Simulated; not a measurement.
# CuF (NiAs type): Wannier runs under varied settings

Aim: run 2 Wannier inputs for CuF (NiAs type) as typed, and read from each log whether it ends well.

Method: plane waves, PAW; the settings change from run to run, as each input shows.

1 further run of the same task is left out (it didn't finish).

**1. The system as given**

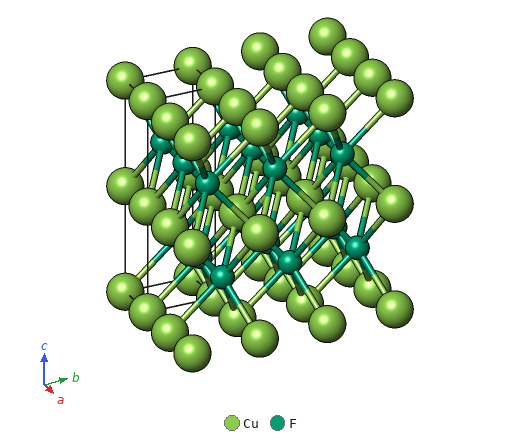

Start, viewed slightly off an axis; copper green, fluorine teal. 3×3×1 cells are drawn. Atoms on the faces are drawn again on the opposite ones.

As a file:

```cif
data_structure
_symmetry_space_group_name_H-M 'P6_3/mmc'
_symmetry_Int_Tables_number 194
_cell_length_a 2.7625
_cell_length_b 2.7625
_cell_length_c 6.4020
_cell_angle_alpha 90.000
_cell_angle_beta 90.000
_cell_angle_gamma 120.000
_cell_volume 42.31
loop_
_atom_site_label
_atom_site_type_symbol
_atom_site_symmetry_multiplicity
_atom_site_Wyckoff_symbol
_atom_site_fract_x
_atom_site_fract_y
_atom_site_fract_z
_atom_site_occupancy
Cu1 Cu 2 a 0.00000 0.00000 0.00000 1
F1 F 2 c 0.33333 0.66667 0.25000 1
```

The cell was relaxed beforehand with r2SCAN; those runs aren't shown. No spin polarisation is used; should the compound be magnetic, its bands and low-energy spectrum would differ.

**2. Run 1**

input.yaml

```yaml
crystal:
  lattice:
    - [2.7625362599, 0.0, 0.0]
    - [-1.3812681299, 2.3924265799, 0.0]
    - [0.0, 0.0, 6.4019833617]
  atoms:
    - { symbol: Cu, position: [0.0, 0.0, 0.0] }
    - { symbol: Cu, position: [0.0, 0.0, 0.5] }
    - { symbol: F, position: [0.3333333333, 0.6666666667, 0.25] }
    - { symbol: F, position: [0.6666666667, 0.3333333333, 0.75] }
kpoints:
  mp_grid: { grid: [9, 9, 4] }
  band_path:
    path:
      - [[0.0, 0.0, 0.0], [0.5, 3.509912901116e-17, 0.0], [0.3333333333333, 0.3333333333333, 0.0], [0.0, 0.0, 0.0], [0.0, 0.0, 0.5], [0.5, 3.509912901116e-17, 0.5], [0.3333333333333, 0.3333333333333, 0.5], [0.0, 0.0, 0.5]]
      - [[0.5, 3.509912901116e-17, 0.5], [0.5, 3.509912901116e-17, 0.0]]
      - [[0.3333333333333, 0.3333333333333, 0.5], [0.3333333333333, 0.3333333333333, 0.0]]
    npoints: 10
hamiltonian:
  xc: r2scan
scf:
  occupations: { method: fermi_dirac, width: 0.02 }
  n_extra_bands: 16
output:
  forces: false
  stress: false
  eigenvalues: true
  wannier:
    kmesh: [9, 9, 4]
    projections: [{ species: Cu, l: d, shell: 3 }, { species: F, l: p, shell: 2 }]
    minimise: true
    write_hr: true
    conv_tol: 1.0e-08
    max_iter: 3000
    disentanglement: { window: [0.85, 19.85], frozen_window: [4.85, 11.85] }
```

Started as:

```
$ dft run input.yaml --threads 4 --pin off --max-ram 3686MiB --backend cpu --events-out ev --progress --plain --runs-dir out
```

What it wrote:

```text
Warning: RAYON_NUM_THREADS=4 ignored (pool sized by the plan → 4); use --threads N
scf.n_extra_bands = 16 over 26 filled bands (N_el = 52.0): the run solves 42 bands
Engine: dft, aarch64-unknown-linux-gnu
Pseudopotentials: kind: paw
Pseudopotential: Cu, paw, valence charge 19, recommended cutoff 500 eV (meta_gga), Cu.paw
Pseudopotential: F, paw, valence charge 7, recommended cutoff 500 eV (meta_gga), F.paw
Functional definition: r2SCAN
  parameter k0 = 0.174
  parameter k1 = 0.065
  parameter a1 = 4.9479
  exchange = r2scan_x(k0 = k0, k1 = k1, a1 = a1)
  correlation = r2scan_c
Crystal: 4 atoms, lattice volume = 42.312 Å³
Basis set: ecut = 500 eV, 1055 PW (Γ), exchange–correlation on 96×96×192 points (64 copies of the dense FFT grid, shifted against one another)
Bands: 42, of which v1, the nominal top of the filled ones, is band 26 counted from 1 (25 counted from 0)
Symmetry: 24 space group operations
Space group: P63/mmc (ITA 194), of the structure as read, at distance tolerance 3.5e-5 Å
k-points: 36 of 324
Non-local potential: Cu, projectors of the file, l = 0: 3, l = 1: 2, l = 2: 3, l = 3: 1
Non-local potential: F, projectors of the file, l = 0: 2, l = 1: 2, l = 2: 1
PAW form: soft (Blöchl's): semilocal exchange-correlation on the pseudo side does not see the compensation charge
PAW frozen core: Cu, regenerated for the run's functional (the file was generated under x = pbe(κ = 0.804, μ = 0.2195149727645171), c = pbe(β = 0.06672455060314922))
PAW frozen core: F, regenerated for the run's functional (the file was generated under x = pbe(κ = 0.804, μ = 0.2195149727645171), c = pbe(β = 0.06672455060314922))
PAW one-centre angular grid: Cu, 590 points (default); XC on 160 Gauss nodes
PAW one-centre angular grid: F, 302 points (default); XC on 160 Gauss nodes
Initial density: superposition of atomic densities (neutral atoms: chi_scale 0, normalization atom), corrected by the library's trained network
Initial wavefunctions: pseudopotential atomic-orbital guess
Functional: x = r2scan, c = r2scan; τ floored in thin density (d = 2e-4 eV/Å³)
SCF iter   1: F=—  HF=-14880.139280 eV  |F-HF|=—  |Δ(HF+E_count)|=         —  Δρ=4.52e-2  dr2=4.90e-1  dr2_τ=3.88e-2  ethr=1.77e-3  ⟨swp⟩=5.1  Hψ=6165  notcnv=0  defer=87
preconditioner: auto → LDOS  [insulator: Δε(μ)=0.088 eV  Ē_g=22.402 eV  σ=0.020 eV  W_gap=0.79  n_scr=22 (ndim 8)  ℏωp=34.3 eV  f_vac=0.016  D(μ)=0.48/eV (n_scr^D=2)  ε∞_Penn≈3.3  β→1.0]
SCF iter   2: F=—  HF=-14880.613808 eV  |F-HF|=—  |Δ(HF+E_count)|=   4.75e-1  Δρ=9.44e-2  dr2=2.02e0  dr2_τ=1.13e-2  ethr=9.43e-4  ⟨swp⟩=2.9  Hψ=3105  notcnv=0  defer=369  recentre
SCF iter   3: F=—  HF=-14880.086940 eV  |F-HF|=—  |Δ(HF+E_count)|=   5.27e-1  Δρ=1.86e-2  dr2=8.48e-2  dr2_τ=7.98e-4  ethr=9.43e-4  ⟨swp⟩=2.4  Hψ=3017  notcnv=0  defer=351
SCF iter   4: F=—  HF=-14880.071346 eV  |F-HF|=—  |Δ(HF+E_count)|=   1.56e-2  Δρ=2.83e-3  dr2=2.37e-3  dr2_τ=8.43e-5  ethr=1.63e-4  ⟨swp⟩=2.0  Hψ=2018  notcnv=0  defer=369
SCF iter   5: F=—  HF=-14880.070909 eV  |F-HF|=—  |Δ(HF+E_count)|=   4.37e-4  Δρ=5.41e-4  dr2=8.08e-5  dr2_τ=7.15e-6  ethr=4.55e-6  ⟨swp⟩=2.0  Hψ=1699  notcnv=0  defer=369
SCF iter   6: F=—  HF=-14880.070903 eV  |F-HF|=—  |Δ(HF+E_count)|=   6.89e-6  Δρ=9.16e-5  dr2=2.23e-6  dr2_τ=3.18e-7  ethr=1.55e-7  ⟨swp⟩=2.1  Hψ=1542  notcnv=0  defer=369
SCF iter   7: F=-14880.070903 eV  HF=-14880.070903 eV  |F-HF|=2.16e-8  |Δ(HF+E_count)|=   5.07e-8  Δρ=1.34e-5  dr2=2.64e-8  dr2_τ=1.01e-8  ethr=1.92e-10  ⟨swp⟩=7.6  Hψ=6715  notcnv=0
SCF 1 converged in 7 iterations: F = -14880.070903 eV  dr2 = 2.64e-8
NSCF: frozen V_eff on 93 k-points
NSCF: frozen V_eff on 40 k-points
the Wannier pass solved 40 of the 324 points of its mesh, and has the states at the others by symmetry: states obtained by the crystal's operations at points that were solved too leave a residual of 4.29e-13 eV (read by the count's bands and the next), within 4.76e-6 eV
SCF converged after 7 iterations
Free energy (F): -14880.070903 eV
Harris-Foulkes:  -14880.070903 eV  (|F-HF|=2.16e-8)
Internal energy: -14880.067791 eV  (E = F + TS)
E sigma→0 (E₀):  -14880.069347 eV
Entropy (-TS):   -0.003111 eV (-0.778 meV/atom)
Fermi energy:    10.863059 eV
--- Per-component energies (eV) ---
  E_band       = -931.268512
  E_kinetic    = 1015.955812
  E_local      = -10023.655759  (includes V_loc(G=0)·N_el)
  E_nonlocal   = 981.802431
  E_hartree    = 4361.899411
  E_xc         = -319.368545
  E_vxc        = -469.594447  (∫ρ·V_xc dr)
  E_paw        = -3800.450327  (= ΣΔE_a)
  E_vpaw       = -1192.264222  (= ΣTr[D̂ρ^β])
  E_aug_tail   = 0.002785  (compensation charges beyond the density's cutoff)
  E_vtau       = 32.692863  (kinetic-family band-sum trace: ∫τ·v_τ [+ j·A + Jᵃ·Aᵃ] dr)
  E_ewald      = -7095.588600
  E_core_change = -0.664999  (= ΣΔE_core)
  E_smearing   = -0.003111  (= −TS)
  E_closure    = -0.000000  (closes the sum)
  Σ components = -14880.070903   (vs F -14880.070903, Δ=0.00e0)
--- Band table (eV; the first three rows and the last of 36) ---
  k-point 0: bands = ["-103.6523", "-103.6521", "-59.5556", "-59.5556", "-59.5554", "-59.5554", "-59.4934", "-59.4901", "-14.8638", "-14.7071", "2.3362", "4.6750", "6.0778", "6.0778", "6.4883", "6.4883", "7.7912", "9.3560", "9.5078", "9.5078", "9.7034", "9.7034", "10.2157", "10.2157", "10.3721", "10.4879", "10.4879", "14.5048", "16.8317", "24.4929", "25.6909", "30.6052", "30.6052", "32.6209", "33.5882", "33.5882", "34.1888", "34.1888", "34.9268", "35.7645", "35.7645", "35.9544"]
  k-point 1: bands = ["-103.6523", "-103.6521", "-59.5556", "-59.5556", "-59.5554", "-59.5554", "-59.4929", "-59.4906", "-14.8413", "-14.7305", "2.5757", "4.1410", "6.1311", "6.1311", "6.4200", "6.4200", "8.2691", "9.2472", "9.5603", "9.5603", "9.6941", "9.6941", "10.2396", "10.2396", "10.4352", "10.4352", "10.7188", "13.3946", "18.0672", "22.4454", "27.9592", "30.8137", "30.8137", "32.4524", "32.4524", "32.7051", "33.9003", "34.9961", "35.5693", "35.5693", "36.0087", "36.0087"]
  k-point 2: bands = ["-103.6522", "-103.6522", "-59.5555", "-59.5555", "-59.5555", "-59.5555", "-59.4917", "-59.4917", "-14.7863", "-14.7863", "3.2427", "3.2427", "6.2683", "6.2683", "6.2683", "6.2683", "8.9030", "8.9030", "9.6493", "9.6493", "9.6493", "9.6493", "10.3224", "10.3224", "10.3224", "10.3224", "11.8201", "11.8201", "20.1345", "20.1345", "30.8132", "30.8132", "31.4349", "31.4349", "31.4349", "31.4349", "33.9435", "33.9435", "36.4730", "36.4730", "36.4730", "36.4730"]
  k-point 35: bands = ["-103.6490", "-103.6490", "-59.5788", "-59.5788", "-59.5788", "-59.5788", "-59.4875", "-59.4875", "-14.1837", "-14.1837", "4.2713", "4.2713", "4.3039", "4.3039", "4.4898", "4.4898", "9.4846", "9.4846", "9.8790", "9.8790", "9.9072", "9.9072", "10.3298", "10.3298", "10.8512", "10.8512", "18.0178", "18.0178", "18.7930", "18.7930", "19.5544", "19.5544", "24.5660", "24.5660", "28.9148", "28.9148", "32.0522", "32.0522", "37.9795", "37.9795", "38.1657", "38.1657"]
Error: a combination of the trial orbitals is all but absent from the optimal subspace at ik = 0: its weight there is 3.6e-15 of the largest combination's or less, which the computation cannot tell from zero, so that the projections give no starting gauge (the trial orbitals are those of output.wannier.projections, and ik = 0 is k-point 1 of the .win and .amn files); move output.wannier.disentanglement.frozen_window, whose bands are always kept in the subspace
```

Run time: 8.9 s. Hardware: 4 threads of Arm Neoverse V2, shared host; peak memory 0.62 GiB.

Diagnosis: The run stopped with an error. Some combination of the trial orbitals has almost no weight, at one k point, in the states chosen from the window. To mend it, choose trial orbitals that match the bands, or move the windows as the message advises.

**3. Run 2**

Changes to input.yaml since step 2:

```diff
@@ -19,6 +19,6 @@
 hamiltonian:
-  xc: r2scan
+  xc: pbe
 scf:
   occupations: { method: fermi_dirac, width: 0.02 }
-  n_extra_bands: 16
+  n_extra_bands: 6
 output:
@@ -29,3 +29,3 @@
     kmesh: [9, 9, 4]
-    projections: [{ species: Cu, l: d, shell: 3 }, { species: F, l: p, shell: 2 }]
+    projections: []
     minimise: true
@@ -33,3 +33,2 @@
     conv_tol: 1.0e-08
-    max_iter: 3000
-    disentanglement: { window: [0.85, 19.85], frozen_window: [4.85, 11.85] }
+    max_iter: 1000
```

Started as:

```
$ dft run input.yaml --threads 4 --pin off --max-ram 3686MiB --backend cpu --events-out ev --progress --plain --runs-dir out
```

What it wrote:

```text
Error: invalid value for `output.wannier.projections`: must list at least one trial orbital
```

It took 0.05 s on 4 threads of Arm Neoverse V2, shared host; peak memory 0.069 GiB.

What is wrong: Refused before any calculation. No trial orbital is listed. Fix: list the trial orbitals.

**4. Summary**

```tsv
run	settings	ended	fault	time
1	r2SCAN, 16 functions, 9×9×4, window 0.85 to 19.85 eV, frozen 4.85 to 11.85 eV	stopped by an error	some combination of the trial orbitals has almost no weight, at one k point, in the states chosen from the window	8.9 s
2	PBE, 0 functions, 9×9×4	refused	no trial orbital is listed	0.05 s
```

1 stopped by an error, 1 refused. No run passed without a fault or warning, so no result is quoted.
